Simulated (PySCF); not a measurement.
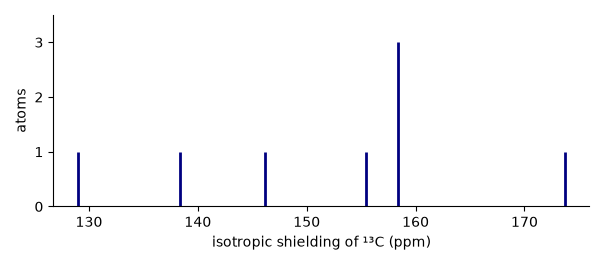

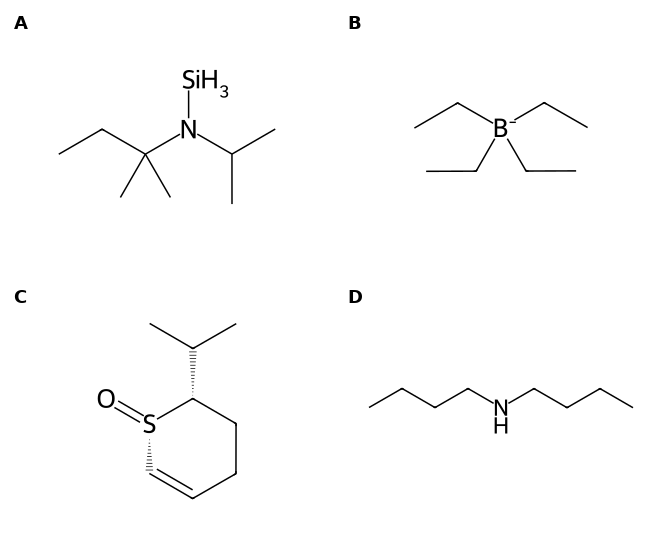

The sticks are computed shieldings of one of the molecules, for one fixed geometry (PBE0-D3(BJ)/def2-SVP) with near-equal lines merged to their mean. Low shielding means a high chemical shift. Method: GIAO PBE0/pcSseg-1 NMR shielding, non-relativistic, gas phase (PySCF 2.14.0).

### Match the spectrum to a structure.

A, `CCC(C)(C)N([SiH3])C(C)C`. Its 8 C atoms give lines at 129.0, 138.4, 146.1, 155.4, 158.4 (3 atoms), 173.7 ppm.

Timing: 4 timed runs behind this (PBE0/pcSseg-1 NMR shielding; inputs of 24 to 31 atoms) took 54 to 83 s of wall time each, on one thread (processor not recorded).
